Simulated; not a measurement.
Geometry relaxation, with input and output: GaClF

The run: geometry relaxation of GaClF, multiplicity 2. Method and program: wB97X-V/def2-SVP, UKS.

Figures and captions count atoms from 1; the log counts them from 0 in places.

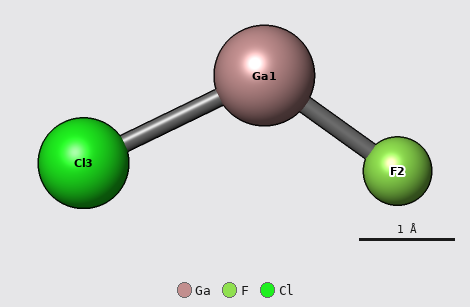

The starting structure (ball-and-stick view, seen on its broad side; atoms are numbered from 1 in the order of the input). Sticks mark near contacts. Bond lengths as drawn: Cl–Ga 2.11 Å and F–Ga 1.73 Å.

The input:
```yaml
basis:
  gaussian:
    orbitals: def2-SVP
crystal:
  periodic: [false, false, false]
  atoms:
    - {symbol: Ga, position_ang: [0.024700, 0.194000, -0.397200]}
    - {symbol: F, position_ang: [-0.341800, 0.143700, -2.089800]}
    - {symbol: Cl, position_ang: [0.960300, 1.923100, 0.382300]}
magnetization:
  spin_polarized: true
  initial_magnetization: 1
hamiltonian:
  xc: {name: wB97X-V}
relax: {}
```

Machine: 1 thread of Intel Xeon @ 2.90GHz (Ice Lake), 32 GiB of memory available, shared host.

Launched with:
```bash
dft run molecule.yaml --threads 1 --pin off --max-ram 3480MiB --events-out events.jsonl --progress --plain --runs-dir runs
```

What the program printed:
```
The last accepted step is kept in runs//last_step.txt (removed where the run ends without a failure and the disk answers)
Functional definition: wB97X-V
  name "wB97X-V"
  parameter omega = 0.3/bohr
  parameter cx = 0.167
  parameter cx1 = 0.603
  parameter cx2 = 1.194
  parameter css0 = 0.556
  parameter css1 = -0.257
  parameter cos0 = 1.219
  parameter cos1 = -1.850
  parameter b = 6.0
  parameter c = 0.01
  exchange = spin_sum(e_x_unif_sr(omega)*poly(b97_u_x, 1 - cx, cx1, cx2)) + cx*exact_x_sr(omega) + exact_x_lr(omega)
  correlation = spin_sum(e_c_pw_same_spin*poly(b97_u_same, css0, css1))
      + integral(e_c_pw_opposite_spin*poly(b97_u_opposite, cos0, cos1)) + vv10(b, c)
645 factors; integrals over basis functions are off by at most 3.7e-4 eV
168 factors; integrals over basis functions are off by at most 2.9e-6 eV
mean field evaluation 1: about -67595.7016 eV, gradient 2.7e1 eV
mean field evaluation 2: about -67594.4372 eV, gradient 3.8e1 eV
mean field evaluation 4: about -67598.5840 eV, gradient 1.2e0 eV
mean field evaluation 8: about -67598.6049 eV, gradient 6.4e-2 eV
mean field evaluation 16: about -67598.6050 eV, gradient 6.1e-5 eV
mean field -67598.60495650 eV, -2484.2029121713 hartree, gradient 6.1e-5 eV, S^2 0.753014; 0 other end points of the search recorded, 0 dependent functions left out
the calculation of the forces begins
reference -67598.60495582 eV, -2484.2029121463 hartree; 29, 28 occupied and 35, 36 virtual orbitals, 645 factors
relax step   1: F+E_penalty+E_count = -67598.60495650 eV  Δ(F+E_penalty+E_count) = +0.000e0 eV  max|allowed force component| = 6.890e-1 eV/Å  Δτ_max = 0.0000 Å  (32 SCF iters, accepted)
these checks for a lower state are left out or cut short: starts, cluster_reference, orbital_swaps, neighbouring_geometries, increment
645 factors; integrals over basis functions are off by at most 3.8e-4 eV
168 factors; integrals over basis functions are off by at most 2.9e-6 eV
mean field -67598.62872177 eV, -2484.2037855288 hartree, gradient 8.7e-5 eV, S^2 0.753358; 0 other end points of the search recorded, 0 dependent functions left out
the calculation of the forces begins
reference -67598.62872103 eV, -2484.2037855017 hartree; 29, 28 occupied and 35, 36 virtual orbitals, 645 factors
relax step   2: F+E_penalty+E_count = -67598.62872177 eV  Δ(F+E_penalty+E_count) = -2.377e-2 eV  max|allowed force component| = 2.951e-1 eV/Å  Δτ_max = 0.0264 Å  (34 SCF iters, accepted)
these checks for a lower state are left out or cut short: starts, cluster_reference, orbital_swaps, neighbouring_geometries, increment
645 factors; integrals over basis functions are off by at most 3.8e-4 eV
168 factors; integrals over basis functions are off by at most 2.9e-6 eV
mean field -67598.63075070 eV, -2484.2038600907 hartree, gradient 8.4e-5 eV, S^2 0.753469; 0 other end points of the search recorded, 0 dependent functions left out
the calculation of the forces begins
reference -67598.63074995 eV, -2484.2038600632 hartree; 29, 28 occupied and 35, 36 virtual orbitals, 645 factors
relax step   3: F+E_penalty+E_count = -67598.63075070 eV  Δ(F+E_penalty+E_count) = -2.029e-3 eV  max|allowed force component| = 3.883e-2 eV/Å  Δτ_max = 0.0097 Å  (33 SCF iters, accepted)
these checks for a lower state are left out or cut short: starts, cluster_reference, orbital_swaps, neighbouring_geometries, increment
645 factors; integrals over basis functions are off by at most 3.8e-4 eV
168 factors; integrals over basis functions are off by at most 2.9e-6 eV
mean field evaluation 32: about -67598.6266 eV, gradient 7.8e-2 eV
mean field -67598.63077964 eV, -2484.2038611542 hartree, gradient 2.5e-5 eV, S^2 0.753477; 0 other end points of the search recorded, 0 dependent functions left out
the calculation of the forces begins
reference -67598.63077889 eV, -2484.2038611266 hartree; 29, 28 occupied and 35, 36 virtual orbitals, 645 factors
relax step   4: F+E_penalty+E_count = -67598.63077964 eV  Δ(F+E_penalty+E_count) = -2.894e-5 eV  max|allowed force component| = 2.360e-3 eV/Å  Δτ_max = 0.0008 Å  (27 SCF iters, accepted)
```

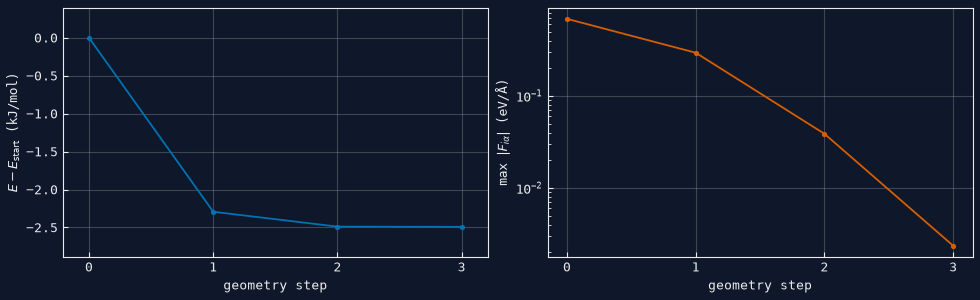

Progress of the relaxation, step by step (the first geometry is step 0 here and step 1 in the log).

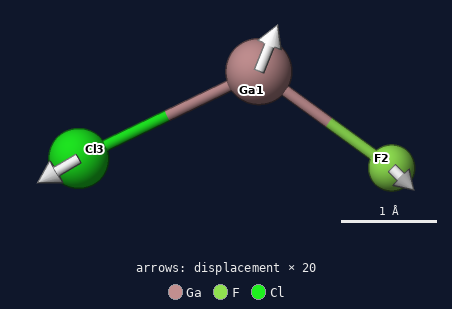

The starting structure with the displacements as white arrows, magnified 20 times (ball-and-stick view, seen on its broad side). The two geometries are laid on each other by the best rigid fit. The energy falls by 2.49 kJ/mol in 3 geometry steps. Largest force component: 0.69 eV/Å at the start, 0.0024 eV/Å at the end. The largest move after the best rigid fit is that of Ga1, 0.027 Å. Largest moves by element: Ga 0.027 Å, Cl 0.026 Å, F 0.017 Å. Among the contacts that change: Ga1–Cl3 2.115 → 2.161 Å, Ga1–F2 1.733 → 1.756 Å. (Atoms are counted from 1 in the order of the input.)

```
645 factors; integrals over basis functions are off by at most 3.8e-4 eV
168 factors; integrals over basis functions are off by at most 2.9e-6 eV
mean field -67598.63077964 eV, -2484.2038611542 hartree, gradient 2.5e-5 eV, S^2 0.753477; 1 other end points of the search recorded, 0 dependent functions left out
the calculation of the forces begins
reference -67598.63077889 eV, -2484.2038611266 hartree; 29, 28 occupied and 35, 36 virtual orbitals, 645 factors
Total energy: -67598.63077889 eV, -2484.2038611266 hartree
Atom 0 at     0.015777     0.170003    -0.388024 Å, force     0.001155     0.001504     0.002360 eV/Å
Atom 1 at    -0.344289     0.145817    -2.106734 Å, force    -0.000387    -0.000063    -0.001766 eV/Å
Atom 2 at     0.971711     1.944980     0.390058 Å, force    -0.000768    -0.001441    -0.000594 eV/Å
Dipole moment:    -0.078245    -0.308930     0.298358 e Å
```

Trajectory as extended XYZ (Å, eV, eV/Å), 4 frames, from step=1 to step=4:
```
3
Properties=species:S:1:pos:R:3:forces:R:3 step=1 energy=-67598.60496
Ga    0.0247    0.1940   -0.3972   -0.2018  -0.6491   0.4429
F    -0.3418    0.1437   -2.0898   -0.1317   0.0185  -0.6890
Cl    0.9603    1.9231    0.3823    0.3335   0.6306   0.2462
3
Properties=species:S:1:pos:R:3:forces:R:3 step=2 energy=-67598.62872
Ga    0.0155    0.1703   -0.3898    0.0134  -0.0829   0.2495
F    -0.3405    0.1504   -2.0984   -0.0640  -0.0090  -0.2951
Cl    0.9682    1.9401    0.3836    0.0506   0.0919   0.0456
3
Properties=species:S:1:pos:R:3:forces:R:3 step=3 energy=-67598.63075
Ga    0.0158    0.1703   -0.3887    0.0073  -0.0012   0.0388
F    -0.3442    0.1457   -2.1060   -0.0076   0.0004  -0.0383
Cl    0.9716    1.9448    0.3901    0.0003   0.0009  -0.0005
3
Properties=species:S:1:pos:R:3:forces:R:3 step=4 energy=-67598.63078
Ga    0.0158    0.1700   -0.3880    0.0012   0.0015   0.0024
F    -0.3443    0.1458   -2.1067   -0.0004  -0.0001  -0.0018
Cl    0.9717    1.9450    0.3901   -0.0008  -0.0014  -0.0006
```

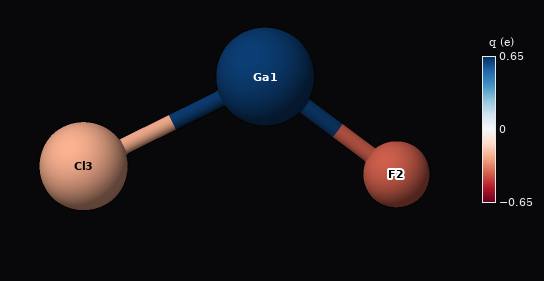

Mulliken charges, as the colour of each atom (ball-and-stick view, seen on its broad side; atoms are numbered from 1 in the order of the input). By element: Ga +0.62, F −0.38 and Cl −0.24 e.

Summary:

| quantity | value |
| --- | --- |
| outcome | converged |
| total energy | −2484.203861 hartree |
| basis functions | 64 |
| largest force | 0.003 eV/Å |
| ⟨S²⟩ | 0.753 |
| SCF solution under orbital rotations | stable |
| dipole moment | 2.10 D |
| wall time | 35 s |
| peak memory | 0.27 GiB |
